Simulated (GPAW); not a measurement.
# How the plane-wave cutoff moves the magnetism of free-standing triangular Os monolayer, spacing 3.069 A

Two starts of free-standing triangular Os monolayer, spacing 3.069 A are run at each rung of the plane-wave cutoff. Which rung is enough?

Calculated with GPAW 26.7.0; PBE; plane waves with GPAW's PAW setups, scalar-relativistic.

## (1) Starting point

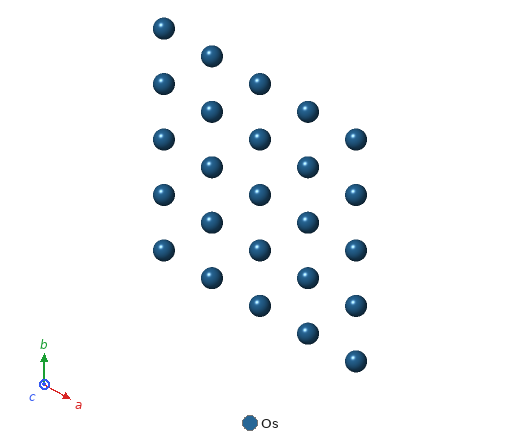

Start, viewed from above; osmium blue. 4×4×1 cells are drawn. Some periodic images of atoms are drawn too.

The cell holds 1 atom: 1 Os. Cell: a = 3.069 Å, b = 3.069 Å, c = 14.000 Å, α = 90.0°, β = 90.0°, γ = 120.0°. model lattice. Vacuum lies along c.

## (2) Rung 1 (250 eV), start ferro +

The ladder starts at a low cutoff and climbs, to see from where on the results stand still.

The input, order1.py:

```python
import json
import numpy as np
from ase import Atoms
from ase.parallel import paropen, parprint
from gpaw import GPAW

atoms = Atoms(['Os'],
    cell=[[3.069, 0.0, 0.0],
         [-1.5345, 2.657832, 0.0],
         [0.0, 0.0, 14.0]],
    scaled_positions=[[0.0, 0.0, 0.5]],
    pbc=True,
    magmoms=[1.0])
atoms.calc = GPAW(mode={'name': 'pw', 'ecut': 250},
    xc='PBE',
    kpts={'size': (10, 10, 1), 'gamma': True},
    occupations={'name': 'fermi-dirac', 'width': 0.05},
    convergence={'density': 1e-05, 'energy': 1e-05},
    maxiter=200,
    symmetry={'tolerance': 1e-4},
    txt='order1.txt')
e = atoms.get_potential_energy(force_consistent=True)
res = {'free_energy': e, 'energy_sigma0': atoms.get_potential_energy(), 'fermi_energy': atoms.calc.get_fermi_level()}
res['moments'] = atoms.get_magnetic_moments().tolist()
res['total'] = atoms.get_magnetic_moment()
parprint('site moments (muB):', np.round(res['moments'], 3))
parprint(f"total moment: {res['total']:.3f} muB")
parprint(f'free energy: {e:.6f} eV')
atoms.calc.write('order1.gpw')
with paropen('results.json', 'w') as f:
    json.dump(res, f)
```

Launch:

```
$ OMP_NUM_THREADS=1 python3 order1.py > order1.log
```

What it wrote:

```text
site moments (muB): [1.79]
total moment: 2.148 muB
free energy: -6.336917 eV

--- order1.txt ---
Input parameters:
  mode=PW(ecut=250),
  convergence={'density': 1e-05, 'energy': 1e-05},
  kpts=MonkhorstPack(size=(10, 10, 1), gamma=True),
  maxiter=200,
  occupations=Occupations(name='fermi-dirac', width=0.05),
  symmetry=Symmetry(tolerance=0.0001),
  xc=XC(name='PBE')

Diagonalizing LCAO Hamiltonian
Converting LCAO to pw mode

       Os

Atoms  # Å, Bohr magnetons
|   | symbol |        x |        y |        z |    initial magnetic moments |
|---|--------|----------|----------|----------|-----------------------------|
| 0 |     Os | 0.000000 | 0.000000 | 7.000000 | ( 0.0000,  0.0000,  1.0000) |

Unit cell  # Å
| periodic |         x |        y |         z |   lengths |     angles |
|----------|-----------|----------|-----------|-----------|------------|
|      yes |  3.069000 | 0.000000 |  0.000000 |  3.069000 |  90.000000 |
|      yes | -1.534500 | 2.657832 |  0.000000 |  3.069000 |  90.000000 |
|      yes |  0.000000 | 0.000000 | 14.000000 | 14.000000 | 120.000000 |

Number of symmetries: 24

BZ-sampling:
  Number of BZ points: 100
  Number of IBZ points: 14

  Monkhorst-Pack size: [10, 10, 1]
  Monkhorst-Pack shift: [0.05, 0.05, 0.0]

Plane wave coefficients: 1036
Cutoff: 250.0 eV

Spin-components: 2 (collinear spins)
Bands:           12
Projectors:      6
Spin-degeneracy: 1
Datatype:        complex128

Parallelization:
  kpt:    1
  domain: 1
  band:   1

Density:
  Valence electrons: 14.0
  Components: 2
  Grid points: [12 12 54]
  Charge: 0.0  # |e|

Potential:
  Grid points: [12 12 54]

[... setups left out ...]
Reference energy: -468923.957039  # eV

eigensolver:
  PPCG
  Converge bands: occupied
  niter=2

density mixing:
  MSR1-Mixer
  Pratt-step length: 0.05
  Maximum mixing coefficient: 0.75
  Old densities: 10
  SVD Regularization: 0.005
  Good broyden scale: 1.0
  Trust region scale: 1.0
  Backstep threshold: 4.0
  History deletion threshold: 6.0
  Fourier metric: weight=20.0, sigma=0.015

occupation numbers:
  Fermi-Dirac:
    width: 0.0500  # eV

poisson solver:
  ecut: 2000.0  # eV

xc functional:
  name: PBE with 2 nearest neighbor stencil

convergence criteria:
- Maximum integral of absolute [dens]ity change: 1e-05 electrons / valence electron
- Maximum [total energy] change in last 3 cyles: 1e-05 eV / valence electron
- Maximum integral of absolute [eigenst]ate change: 4e-08 eV^2 / valence electron
maximum number of iterations: 200

SCF iterations
|iter     |      energy | eigst |  dens |  magmom |
|---------|-------------|-------|-------|---------|
|iter:   1|       0s |   -6.089405 | -0.58 |       |  +1.0009|
|iter:   2|       1s |   -6.097464 | -2.39 | -1.11 |  +1.0075|
|iter:   3|       1s |   -6.244024 | -1.78 | -1.13 |  +1.2560|
|iter:   4|       1s |   -6.288665 | -2.01 | -1.41 |  +1.5004|
|iter:   5|       2s |   -6.305974 | -2.58 | -1.53 |  +1.6691|
|iter:   6|       2s |   -6.326468 | -2.39 | -1.67 |  +2.0278|
|iter:   7|       3s |   -6.326503 | -3.48 | -2.00 |  +2.1272|
|iter:   8|       3s |   -6.327921 | -3.30 | -2.11 |  +2.0590|
|iter:   9|       4s |   -6.328229 | -4.26 | -2.45 |  +2.1232|
|iter:  10|       4s |   -6.328177 | -4.77 | -2.75 |  +2.1675|
|iter:  11|       4s |   -6.328245c| -5.25 | -2.91 |  +2.1518|
|iter:  12|       5s |   -6.328250c| -6.03 | -3.61 |  +2.1481|
|iter:  13|       5s |   -6.328249c| -6.92 | -4.45 |  +2.1483|
|iter:  14|       5s |   -6.328249c| -7.56c| -5.07c|  +2.1483|

Converged in 14 steps
Energy contributions relative to reference atoms: (reference = -468923.957039)

Energy contributions:
  Kinetic:         -19.007505
  Coulomb:          15.855045
  Zero:              0.530853
  External:          0.000000
  Xc:               -3.697973
  Entropy:          -0.017336
  Spinorbit:         0.000000
  ----------------------------
  Free energy:      -6.336917
  Extrapolated:     -6.328249

dipole moment: (-5.423245, -9.393336, -0.000004)  # |e|*Ang

Total magnetic moment: (0.000000, 0.000000, 2.148311)

Local magnetic moments
|        x |        y |        z |
|----------|----------|----------|
| 0.000000 | 0.000000 | 1.789839 |  # Os   0

Fermi level: -2.544
Eigenvalues  # (at kpt = [0.000, 0.000, 0.000])
| band index |      eig [eV] | occ [0-1] |      eig [eV] | occ [0-1] |
|------------|---------------|-----------|---------------|-----------|
|          0 |       -48.517 |     1.000 |       -47.074 |     1.000 |
|          1 |       -48.044 |     1.000 |       -47.074 |     1.000 |
|          2 |       -48.044 |     1.000 |       -46.891 |     1.000 |
|          3 |        -8.070 |     1.000 |        -7.714 |     1.000 |
|          4 |        -4.843 |     1.000 |        -3.178 |     1.000 |
|          5 |        -3.994 |     1.000 |        -3.176 |     1.000 |
|          6 |        -3.994 |     1.000 |        -2.817 |     0.996 |
|          7 |        -2.759 |     0.987 |        -1.104 |     0.000 |
|          8 |        -2.759 |     0.987 |        -1.104 |     0.000 |
|          9 |        -1.468 |     0.000 |        -0.839 |     0.000 |
|         10 |         2.150 |     0.000 |         2.278 |     0.000 |
|         11 |         3.200 |     0.000 |         3.287 |     0.000 |

No gap
No difference between direct/indirect transitions
```

It took 7.8 s on 1 MPI rank of Intel Xeon Platinum 8488C (Sapphire Rapids), shared host; peak memory 0.14 GiB.

Spin moment in the augmentation sphere by atom:

| atom | spin moment in the augmentation sphere (μB) |
| --- | --- |
| Os1 | 1.79 |

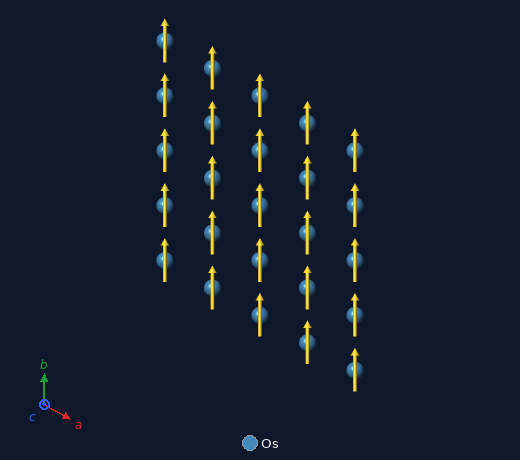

Spin moment in the augmentation sphere as arrows, the longest 1.79 μB. Up and down stand for the sign. Arrows give size and sign along the axis of quantisation, drawn up and down the page. 4×4×1 cells are drawn. Some periodic images of atoms are drawn too.

This step gave:

```yaml
magnetization: 2.148 μB
final_state: ferromagnetic
```

After 14 cycles the largest moment stands at 1.79 μB.

## (3) Rung 1 (250 eV), start antiferro q=(0,1/2,0) +-

The second start gives the energy difference between the two end states, the quantity that is followed up the ladder. Its q is in fractions of the reciprocal vectors of the first run's cell.

order2.py is the script of step 2 with these lines changed:

```diff
@@ -6,12 +6,13 @@
 
-atoms = Atoms(['Os'],
+atoms = Atoms(['Os', 'Os'],
     cell=[[3.069, 0.0, 0.0],
-         [-1.5345, 2.657832, 0.0],
+         [-3.069, 5.315664, 0.0],
          [0.0, 0.0, 14.0]],
-    scaled_positions=[[0.0, 0.0, 0.5]],
+    scaled_positions=[[0.0, 0.0, 0.5],
+         [0.0, 0.5, 0.5]],
     pbc=True,
-    magmoms=[1.0])
+    magmoms=[1.0, -1.0])
 atoms.calc = GPAW(mode={'name': 'pw', 'ecut': 250},
     xc='PBE',
-    kpts={'size': (10, 10, 1), 'gamma': True},
+    kpts={'size': (10, 5, 1), 'gamma': True},
     occupations={'name': 'fermi-dirac', 'width': 0.05},
@@ -20,3 +21,3 @@
     symmetry={'tolerance': 1e-4},
-    txt='order1.txt')
+    txt='order2.txt')
 e = atoms.get_potential_energy(force_consistent=True)
@@ -28,3 +29,3 @@
 parprint(f'free energy: {e:.6f} eV')
-atoms.calc.write('order1.gpw')
+atoms.calc.write('order2.gpw')
 with paropen('results.json', 'w') as f:
```

Launch:

```
$ OMP_NUM_THREADS=1 python3 order2.py > order2.log
```

What it wrote:

```text
site moments (muB): [ 1.767 -1.767]
total moment: -0.000 muB
free energy: -12.554844 eV

--- order2.txt ---
Input parameters:
  mode=PW(ecut=250),
  convergence={'density': 1e-05, 'energy': 1e-05},
  kpts=MonkhorstPack(size=(10, 5, 1), gamma=True),
  maxiter=200,
  occupations=Occupations(name='fermi-dirac', width=0.05),
  symmetry=Symmetry(tolerance=0.0001),
  xc=XC(name='PBE')

Diagonalizing LCAO Hamiltonian
Converting LCAO to pw mode

         Os
           Os

Atoms  # Å, Bohr magnetons
|   | symbol |         x |        y |        z |    initial magnetic moments |
|---|--------|-----------|----------|----------|-----------------------------|
| 0 |     Os |  0.000000 | 0.000000 | 7.000000 | ( 0.0000,  0.0000,  1.0000) |
| 1 |     Os | -1.534500 | 2.657832 | 7.000000 | ( 0.0000,  0.0000, -1.0000) |

Number of symmetries: 4

BZ-sampling:
  Number of BZ points: 50
  Number of IBZ points: 26

  Monkhorst-Pack size: [10, 5, 1]
  Monkhorst-Pack shift: [0.05, 0.0, 0.0]

Plane wave coefficients: 2068
Cutoff: 250.0 eV

Spin-components: 2 (collinear spins)
Bands:           21
Projectors:      12
Spin-degeneracy: 1
Datatype:        complex128

Parallelization:
  kpt:    1
  domain: 1
  band:   1

Density:
  Valence electrons: 28.0
  Components: 2
  Grid points: [12 24 54]
  Charge: 0.0  # |e|

Potential:
  Grid points: [12 24 54]

[... setups left out ...]
Reference energy: -937847.914077  # eV

convergence criteria:
- Maximum integral of absolute [dens]ity change: 1e-05 electrons / valence electron
- Maximum [total energy] change in last 3 cyles: 1e-05 eV / valence electron
[...]
|iter:  14|      29s |  -12.537237c| -5.54 | -3.61 |  -0.0000|
|iter:  15|      31s |  -12.537252c| -6.36 | -4.11 |  -0.0000|
|iter:  16|      33s |  -12.537254c| -7.04 | -4.86 |  -0.0000|
|iter:  17|      35s |  -12.537255c| -7.50c| -5.24c|  -0.0000|

Converged in 17 steps
Energy contributions relative to reference atoms: (reference = -937847.914077)

Energy contributions:
  Kinetic:         -39.439049
  Coulomb:          32.929686
  Zero:              1.063415
  External:          0.000000
  Xc:               -7.073717
  Entropy:          -0.035179
  Spinorbit:         0.000000
  ----------------------------
  Free energy:     -12.554844
  Extrapolated:    -12.537255

dipole moment: (-10.852505, -18.797091, -0.000008)  # |e|*Ang

Total magnetic moment: (0.000000, 0.000000, -0.000005)

Local magnetic moments
|        x |        y |         z |
|----------|----------|-----------|
| 0.000000 | 0.000000 |  1.767323 |  # Os   0
| 0.000000 | 0.000000 | -1.767327 |  # Os   1

Fermi level: -2.330
Eigenvalues  # (at kpt = [0.000, 0.000, 0.000])
| band index |      eig [eV] | occ [0-1] |      eig [eV] | occ [0-1] |
|------------|---------------|-----------|---------------|-----------|
|          0 |       -48.566 |     1.000 |       -48.566 |     1.000 |
|        ... |               |           |               |           |
|          5 |       -47.038 |     1.000 |       -47.038 |     1.000 |
|          6 |        -7.875 |     1.000 |        -7.875 |     1.000 |
|          7 |        -5.856 |     1.000 |        -5.856 |     1.000 |
|          8 |        -4.758 |     1.000 |        -4.758 |     1.000 |
[...]
|         17 |        -0.687 |     0.000 |        -0.687 |     0.000 |
|         18 |        -0.598 |     0.000 |        -0.598 |     0.000 |
|         19 |         2.221 |     0.000 |         2.338 |     0.000 |
|         20 |         2.341 |     0.000 |         2.739 |     0.000 |

No gap
No difference between direct/indirect transitions
```

The job ended after 40 s (1 MPI rank; peak memory 0.2 GiB).

Spin moment in the augmentation sphere by atom:

```csv
atom,spin moment in the augmentation sphere (μB)
Os1,1.77
Os2,-1.77
```

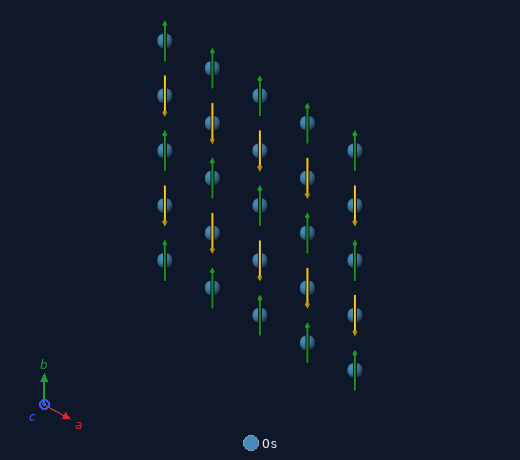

Spin moment in the augmentation sphere as arrows, the longest 1.77 μB. Up and down stand for the sign. Arrows give size and sign along the axis of quantisation, drawn up and down the page. The two directions have two colours. 4×2×1 cells are drawn. Some periodic images of atoms are drawn too.

Numbers from this step:

| Property | Result |
| --- | --- |
| magnetization | 0 μB |
| final state | antiferromagnetic |

This start lies +59.5 meV a seeded atom from the first; its largest moment is 1.77 μB.

## (4) Rung 2 (325 eV), start ferro +

order1.py is the script of step 2 with these lines changed:

```diff
@@ -13,3 +13,3 @@
     magmoms=[1.0])
-atoms.calc = GPAW(mode={'name': 'pw', 'ecut': 250},
+atoms.calc = GPAW(mode={'name': 'pw', 'ecut': 325},
     xc='PBE',
```

Launch:

```
$ OMP_NUM_THREADS=1 python3 order1.py > order1.log
```

What it wrote:

```text
site moments (muB): [1.808]
total moment: 2.152 muB
free energy: -6.609441 eV

--- order1.txt ---
Input parameters:
  mode=PW(ecut=325),
  convergence={'density': 1e-05, 'energy': 1e-05},
  kpts=MonkhorstPack(size=(10, 10, 1), gamma=True),
  maxiter=200,
  occupations=Occupations(name='fermi-dirac', width=0.05),
  symmetry=Symmetry(tolerance=0.0001),
  xc=XC(name='PBE')

Diagonalizing LCAO Hamiltonian
[...]
|          3 |        -8.034 |     1.000 |        -7.679 |     1.000 |
|          4 |        -4.845 |     1.000 |        -3.180 |     1.000 |
[...]
|          8 |        -2.774 |     0.990 |        -1.110 |     0.000 |
|          9 |        -1.456 |     0.000 |        -0.834 |     0.000 |
|         10 |         2.139 |     0.000 |         2.271 |     0.000 |
|         11 |         3.186 |     0.000 |         3.276 |     0.000 |

No gap
No difference between direct/indirect transitions


[key lines of the parts left out:]
Free energy:      -6.609441
Converged in 14 steps
dipole moment: (-5.415461, -9.379853, -0.000004)  # |e|*Ang
Fermi level: -2.543
```

Run time: 10 s. Hardware: 1 MPI rank; peak memory 0.16 GiB.

This step gave:

```yaml
magnetization: 2.152 μB
final_state: ferromagnetic
largest_moment: 1.808 μB
```

The largest moment moves by +0.02 μB from rung 1, at 1.3 times its CPU time.

## (5) Rung 2 (325 eV), start antiferro q=(0,1/2,0) +-

order2.py is the script of step 3 with these lines changed:

```diff
@@ -14,3 +14,3 @@
     magmoms=[1.0, -1.0])
-atoms.calc = GPAW(mode={'name': 'pw', 'ecut': 250},
+atoms.calc = GPAW(mode={'name': 'pw', 'ecut': 325},
     xc='PBE',
```

Launch:

```
$ OMP_NUM_THREADS=1 python3 order2.py > order2.log
```

What it wrote:

```text
site moments (muB): [ 1.78 -1.78]
total moment: 0.000 muB
free energy: -13.098460 eV

--- order2.txt ---
Input parameters:
  mode=PW(ecut=325),
  convergence={'density': 1e-05, 'energy': 1e-05},
  kpts=MonkhorstPack(size=(10, 5, 1), gamma=True),
  maxiter=200,
  occupations=Occupations(name='fermi-dirac', width=0.05),
  symmetry=Symmetry(tolerance=0.0001),
  xc=XC(name='PBE')

Diagonalizing LCAO Hamiltonian
[...]
|          7 |        -5.850 |     1.000 |        -5.850 |     1.000 |
|          8 |        -4.755 |     1.000 |        -4.755 |     1.000 |
[...]
|         17 |        -0.683 |     0.000 |        -0.683 |     0.000 |
|         18 |        -0.573 |     0.000 |        -0.573 |     0.000 |
|         19 |         2.330 |     0.000 |         2.208 |     0.000 |
|         20 |         2.368 |     0.000 |         2.361 |     0.000 |

No gap
No difference between direct/indirect transitions


[key lines of the parts left out:]
Free energy:     -13.098460
Converged in 18 steps
dipole moment: (-10.836888, -18.770049, -0.000008)  # |e|*Ang
Fermi level: -2.329
```

The job ended after 61 s (1 MPI rank; peak memory 0.24 GiB).

This step gave:

| Item | Value |
| --- | --- |
| magnetization | 0 μB |
| final state | antiferromagnetic |
| largest moment | 1.780 μB |

This start lies +60.2 meV a seeded atom from the first, a change of +0.7 meV since rung 1; its largest moment is 1.78 μB.

## (6) Rung 3 (400 eV), start ferro +

order1.py is the script of step 4 with these lines changed:

```diff
@@ -13,3 +13,3 @@
     magmoms=[1.0])
-atoms.calc = GPAW(mode={'name': 'pw', 'ecut': 325},
+atoms.calc = GPAW(mode={'name': 'pw', 'ecut': 400},
     xc='PBE',
```

Launch:

```
$ OMP_NUM_THREADS=1 python3 order1.py > order1.log
```

What it wrote:

```text
site moments (muB): [1.818]
total moment: 2.159 muB
free energy: -6.740358 eV

--- order1.txt ---
Input parameters:
  mode=PW(ecut=400),
  convergence={'density': 1e-05, 'energy': 1e-05},
  kpts=MonkhorstPack(size=(10, 10, 1), gamma=True),
  maxiter=200,
  occupations=Occupations(name='fermi-dirac', width=0.05),
  symmetry=Symmetry(tolerance=0.0001),
  xc=XC(name='PBE')

Diagonalizing LCAO Hamiltonian
[...]
|          3 |        -8.026 |     1.000 |        -7.668 |     1.000 |
|          4 |        -4.846 |     1.000 |        -3.171 |     1.000 |
[...]
|          8 |        -2.777 |     0.991 |        -1.109 |     0.000 |
|          9 |        -1.456 |     0.000 |        -0.833 |     0.000 |
|         10 |         2.149 |     0.000 |         2.270 |     0.000 |
|         11 |         3.187 |     0.000 |         3.269 |     0.000 |

No gap
No difference between direct/indirect transitions


[key lines of the parts left out:]
Free energy:      -6.740358
Converged in 15 steps
dipole moment: (-5.411435, -9.372880, -0.000004)  # |e|*Ang
Fermi level: -2.542
```

It took 12 s on 1 MPI rank; peak memory 0.17 GiB.

Numbers from this step:

- magnetization: 2.159 μB
- final state: ferromagnetic
- largest moment: 1.818 μB

The largest moment moves by +0.01 μB from rung 2, at 1.2 times its CPU time.

## (7) Rung 3 (400 eV), start antiferro q=(0,1/2,0) +-

order2.py is the script of step 5 with these lines changed:

```diff
@@ -14,3 +14,3 @@
     magmoms=[1.0, -1.0])
-atoms.calc = GPAW(mode={'name': 'pw', 'ecut': 325},
+atoms.calc = GPAW(mode={'name': 'pw', 'ecut': 400},
     xc='PBE',
```

Launch:

```
$ OMP_NUM_THREADS=1 python3 order2.py > order2.log
```

What it wrote:

```text
site moments (muB): [ 1.785 -1.785]
total moment: -0.000 muB
free energy: -13.359852 eV

--- order2.txt ---
Input parameters:
  mode=PW(ecut=400),
  convergence={'density': 1e-05, 'energy': 1e-05},
  kpts=MonkhorstPack(size=(10, 5, 1), gamma=True),
  maxiter=200,
  occupations=Occupations(name='fermi-dirac', width=0.05),
  symmetry=Symmetry(tolerance=0.0001),
  xc=XC(name='PBE')

Diagonalizing LCAO Hamiltonian
[...]
|          7 |        -5.844 |     1.000 |        -5.844 |     1.000 |
|          8 |        -4.754 |     1.000 |        -4.754 |     1.000 |
[...]
|         17 |        -0.690 |     0.000 |        -0.690 |     0.000 |
|         18 |        -0.569 |     0.000 |        -0.569 |     0.000 |
|         19 |         2.213 |     0.000 |         2.213 |     0.000 |
|         20 |         2.368 |     0.000 |         2.368 |     0.000 |

No gap
No difference between direct/indirect transitions


[key lines of the parts left out:]
Free energy:     -13.359852
Converged in 17 steps
dipole moment: (-10.828877, -18.756168, -0.000008)  # |e|*Ang
Fermi level: -2.328
```

Run time: 74 s. Hardware: 1 MPI rank; peak memory 0.3 GiB.

Read from the output:

```
magnetization  : 0 μB
final state    : antiferromagnetic
largest moment : 1.785 μB
```

This start lies +60.4 meV a seeded atom from the first, a change of +0.2 meV since rung 2; its largest moment is 1.78 μB.

(Part 1 of 2 ends here.)

[Logs and program files are shortened in this print: banners, set-up blocks, solver, clock and traceback lines can be left out without a mark of their own.]

[Logs are printed without paths, hosts, clocks, repeated set-up lines and the standing remarks that a program may print on its own settings, such as how far it seeks lower states.]

[Hosts, paths, dates, database ids (printed as entryN), source tags and the programs' standing remarks are cut or masked in the printed files.]

[Where a cell is said to come from a database of computed structures, the database is the Materials Project.]
